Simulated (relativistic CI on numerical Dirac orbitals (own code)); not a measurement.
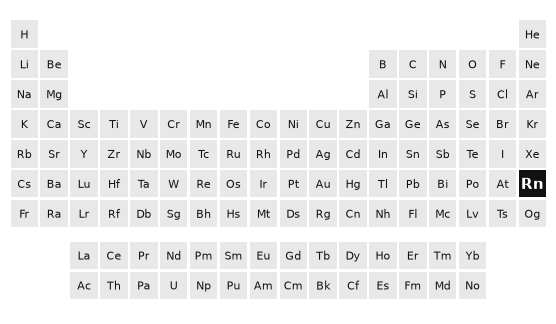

**Figure 1.** The place of radon in the periodic table.

## Run report: Rn, relativistic CI calculation

System: Rn.
Method: Dirac-Coulomb-Breit CI, KLI orbitals optimised for each configuration, model QED (radiative potential, 1s self-energy scaled to tabulated hydrogen-like ionisation energies), numerical settings as typed (relativistic CI on numerical Dirac orbitals, in-house).

### Input
```
atom Rn  Z=86  charge=0  electrons=86
nucleus A=222  rms_radius_fm=5.6915
hamiltonian dirac-coulomb  breit=on  qed=on  c_scale=1
orbitals kli  potential=per-configuration
slater_scale 1
correlation none
mixing on
grid step=0.0125 r_max=259.4
scf mixing=0.4 start=green max_iterations=6 tolerance=2e-08 node_fill=0.05
configurations
  [Xe] 4f14 5d10 6s2 6p6
  [Xe] 4f14 5d10 6s2 6p5 6d
end
```

Launched within a batch (the task file carries these settings):
```bash
python <driver script> task.json out
```

The program writes its results to a structured record and prints no log; tables and figures of this report are taken from that record.

### What the run reported

- outcome: not converged
- hardware: 1 CPU thread, shared host

### What went wrong

One thing in this input was made wrong on purpose: iterations. The run did not meet its convergence test, so its last values are not results. To bear in mind: SCF of 1s2 2s2 2p6 3s2 3p6 3d10 4s2 4p6 4d10 4f14 5s2 5p6 5d10 6s2 6p6 did not converge.
